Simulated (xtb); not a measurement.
# GFN2-xTB run of C2H8BFGe (SMILES B[CH]([GeH3])CF)

What is the vertical singlet–triplet gap of C2H8BFGe at GFN2-xTB? 

The results are computed with xtb 6.7.1.

18 further runs of the same task are left out: 18 set aside as unsound or not needed.

## Step 1: The system as given

The species is C2H8BFGe (13 atoms), meant as a singlet with charge 0. SMILES: `B[CH]([GeH3])CF`. Geometry: a GFN2-xTB relaxation, a rough one for these elements and not checked as a minimum. This is one conformer, not always the lowest.

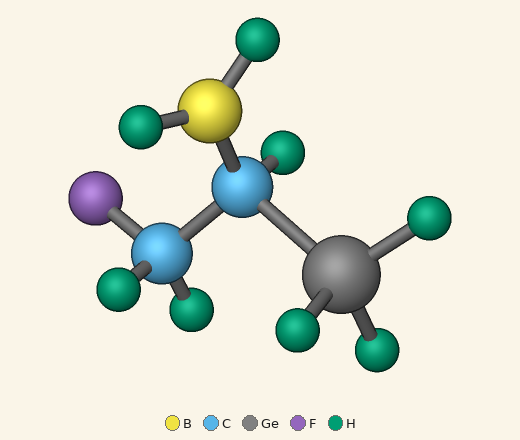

Viewed from a chosen angle; boron yellow, carbon blue, germanium grey, fluorine purple, hydrogen teal.

## Step 2: Energy and forces at GFN2-xTB

File in.coord:

```
$coord angs
    -1.4446400     0.1513200     0.8433400  B
    -0.0735500     0.5095700     0.2083600  C
     1.0955900    -1.0726100     0.5549200  Ge
    -0.0594200     0.7643500    -1.2878600  C
    -0.7542500     1.9168700    -1.5825300  F
    -1.6194500     0.3389100     1.9831500  H
    -2.2727300    -0.3666300     0.2009900  H
     0.4247200     1.3444400     0.7113300  H
     1.2614700    -1.3509000     2.0139100  H
     2.4533600    -0.7936200    -0.0245300  H
     0.5835700    -2.3164000    -0.1006600  H
     0.9563600     0.9169400    -1.6783100  H
    -0.5510200    -0.0422500    -1.8421300  H
$end
```

Launch:

```sh
$ xtb in.coord --grad --gfn 2 --chrg 0 | tee in.out
```

The log of the run:

```text
* xtb version 6.7.1
[...]
          :  # basis functions                  34          :
[...]
          :  # electrons                        30          :
[...]
          :  Hamiltonian                  GFN2-xTB          :
[...]
          :  net charge                          0          :
          :  unpaired electrons                  0          :
[...]
   *** convergence criteria satisfied after 13 iterations ***
[...]
         ::                     SUMMARY                     ::
         :::::::::::::::::::::::::::::::::::::::::::::::::::::
         :: total energy             -16.225653713150 Eh    ::
         :: gradient norm              0.000665484608 Eh/a0 ::
         :: HOMO-LUMO gap              4.431878041193 eV    ::
         ::.................................................::
         :: SCC energy               -16.358950327715 Eh    ::
         :: -> isotropic ES            0.032164688162 Eh    ::
         :: -> anisotropic ES          0.002267126530 Eh    ::
         :: -> anisotropic XC         -0.001400669704 Eh    ::
         :: -> dispersion             -0.007333783786 Eh    ::
         :: repulsion energy           0.133296614565 Eh    ::
         :: add. restraining           0.000000000000 Eh    ::
         :: total charge               0.000000000000 e     ::
         :::::::::::::::::::::::::::::::::::::::::::::::::::::
[...]
        15        2.0000           -0.4191344             -11.4052 (HOMO)
        16                         -0.2562659              -6.9733 (LUMO)
[...]
     #   Z          covCN         q      C6AA      α(0)
     1   5          2.845     0.243    17.637     7.013
     2   6          3.684    -0.135    23.321     6.915
     3  32          3.800     0.104   169.598    23.373
     4   6          3.647     0.114    19.027     6.268
     5   9          0.784    -0.263    11.902     4.075
     6   1          0.940    -0.095     5.372     3.624
     7   1          0.939    -0.093     5.310     3.603
     8   1          0.924     0.052     2.297     2.370
     9   1          0.939     0.001     3.037     2.725
    10   1          0.937    -0.005     3.151     2.775
    11   1          0.939    -0.009     3.223     2.807
    12   1          0.923     0.041     2.439     2.442
    13   1          0.924     0.045     2.378     2.412
[...]
     #   Z sym  total        # sym  WBO       # sym  WBO       # sym  WBO
 ---------------------------------------------------------------------------
     1   5      3.183 --     2      1.088     7      0.982     6      0.979
     2   6      3.963 --     1      1.088     4      1.006     8      0.942
                             3      0.783
     3  32      3.481 --    11      0.860     9      0.858    10      0.849
                             2      0.783
     4   6      3.899 --     2      1.006    13      0.971    12      0.966
                             5      0.926
     5   9      0.997 --     4      0.926
     6   1      0.991 --     1      0.979
     7   1      0.991 --     1      0.982
     8   1      0.997 --     2      0.942
     9   1      1.000 --     3      0.858
    10   1      1.000 --     3      0.849
[...]
molecular dipole:
                 x           y           z       tot (Debye)
 q only:        0.654      -0.809       0.350
   full:        0.538      -0.577       0.207       2.072
molecular quadrupole (traceless):
[...]
          | TOTAL ENERGY              -16.225653713150 Eh   |
          | GRADIENT NORM               0.000665484608 Eh/α |
          | HOMO-LUMO GAP               4.431878041193 eV   |
           -------------------------------------------------
[...]
```

Standard error:

```text
normal termination of xtb
```

Wall time 0.026 s (1 thread of Arm Neoverse V1, shared host).

## Step 3: The triplet at the same level

File .CHRG:

```
0
```

File .UHF:

```
2
```

File coord:

```
$coord
     -2.729973948679      0.285953357178      1.593681629942  b
     -0.138989356466      0.962947741326      0.393743335327  c
      2.070365044879     -2.026939138535      1.048646821077  ge
     -0.112287526325      1.444412163358     -2.433702686861  c
     -1.425325929499      3.622359316511     -2.990548284004  f
     -3.060316972525      0.640447080897      3.747610364052  h
     -4.294837255221     -0.692830289072      0.379816053789  h
      0.802604479651      2.540623390992      1.344218884230  h
      2.383832814432     -2.552831021757      3.805738339645  h
      4.636178485112     -1.499724447026     -0.046354981837  h
      1.102787474548     -4.377361595083     -0.190219831705  h
      1.807258476547      1.732765472714     -3.171546252221  h
     -1.041276889191     -0.079840928765     -3.481121185957  h
$end
```

Launch:

```sh
$ xtb --grad -- coord | tee out.txt
```

The log of the run:

```text
* xtb version 6.7.1
[...]
          :  # basis functions                  34          :
[...]
          :  # electrons                        30          :
[...]
          :  Hamiltonian                  GFN2-xTB          :
[...]
          :  net charge                          0          :
          :  unpaired electrons                  2          :
[...]
   *** convergence criteria satisfied after 22 iterations ***
[...]
         ::                     SUMMARY                     ::
         :::::::::::::::::::::::::::::::::::::::::::::::::::::
         :: total energy             -16.047361242591 Eh    ::
         :: gradient norm              0.043593044542 Eh/a0 ::
         :: HOMO-LUMO gap              2.312494393091 eV    ::
         ::.................................................::
         :: SCC energy               -16.180657857152 Eh    ::
         :: -> isotropic ES            0.034664368852 Eh    ::
         :: -> anisotropic ES          0.001806117918 Eh    ::
         :: -> anisotropic XC          0.001825529706 Eh    ::
         :: -> dispersion             -0.007023804772 Eh    ::
         :: repulsion energy           0.133296614561 Eh    ::
         :: add. restraining           0.000000000000 Eh    ::
         :: total charge               0.000000000000 e     ::
         :::::::::::::::::::::::::::::::::::::::::::::::::::::
[...]
        16        1.0000           -0.2145102              -5.8371 (HOMO)
        17                         -0.1295276              -3.5246 (LUMO)
[...]
     #   Z          covCN         q      C6AA      α(0)
     1   5          2.845     0.049    20.598     7.579
     2   6          3.684    -0.086    22.353     6.769
     3  32          3.800     0.086   169.983    23.400
     4   6          3.647     0.112    19.059     6.273
     5   9          0.784    -0.255    11.822     4.061
     6   1          0.940    -0.001     3.068     2.738
     7   1          0.939     0.003     3.007     2.711
     8   1          0.924     0.050     2.321     2.383
     9   1          0.939    -0.010     3.235     2.812
    10   1          0.937    -0.027     3.570     2.954
    11   1          0.939    -0.022     3.462     2.909
    12   1          0.923     0.052     2.295     2.369
    13   1          0.924     0.050     2.323     2.384
[...]
     #   Z sym  total        # sym  WBO       # sym  WBO       # sym  WBO
 ---------------------------------------------------------------------------
     1   5      2.564 --     2      0.814     6      0.747     7      0.746
                             3      0.192
     2   6      3.700 --     4      1.008     8      0.937     1      0.814
                             3      0.773
     3  32      3.561 --    11      0.863     9      0.859    10      0.826
                             2      0.773     1      0.192
     4   6      3.878 --     2      1.008    13      0.969    12      0.947
                             5      0.926
     5   9      1.000 --     4      0.926
     6   1      0.794 --     1      0.747
     7   1      0.797 --     1      0.746
     8   1      0.982 --     2      0.937
     9   1      0.999 --     3      0.859
[...]
molecular dipole:
                 x           y           z       tot (Debye)
 q only:        0.307      -0.634       0.319
   full:        0.400      -0.426       0.120       1.517
molecular quadrupole (traceless):
[...]
          | TOTAL ENERGY              -16.047361242591 Eh   |
          | GRADIENT NORM               0.043593044542 Eh/α |
          | HOMO-LUMO GAP               2.312494393091 eV   |
           -------------------------------------------------
[...]
```

Standard error:

```text
normal termination of xtb
```

It took 0.03 s on 1 thread of Arm Neoverse V1, shared host.

## Step 4: Results

Level: GFN2-xTB.

```
                                        quantity          value
                           singlet: total energy   -16.22565 Eh
                          singlet: dipole moment         2.07 D
                            singlet: HOMO energy      -11.41 eV
                            singlet: LUMO energy       -6.97 eV
                          singlet: HOMO–LUMO gap        4.43 eV
                      singlet: dispersion energy  -19.25 kJ/mol
               singlet: largest force on an atom     0.022 eV/Å
         singlet: mean polarisability (D4 model)     70.4 bohr³
                           triplet: total energy   -16.04736 Eh
                          triplet: dipole moment         1.52 D
            triplet: HOMO energy (partly filled)       -5.84 eV
                            triplet: LUMO energy       -3.52 eV
                      triplet: dispersion energy  -18.44 kJ/mol
               triplet: largest force on an atom     1.683 eV/Å
         triplet: mean polarisability (D4 model)     69.3 bohr³
vertical energy of the triplet above the singlet       4.852 eV
```

In words: The method runs without spin polarisation, so open shells lack the exchange term that lowers high spin: such gaps come out too high and can have the wrong sign. At this shape the triplet lies 4.85 eV (112 kcal/mol) above the singlet. Mulliken charges (triplet) run from -0.26 on F5 to +0.11 on C4.
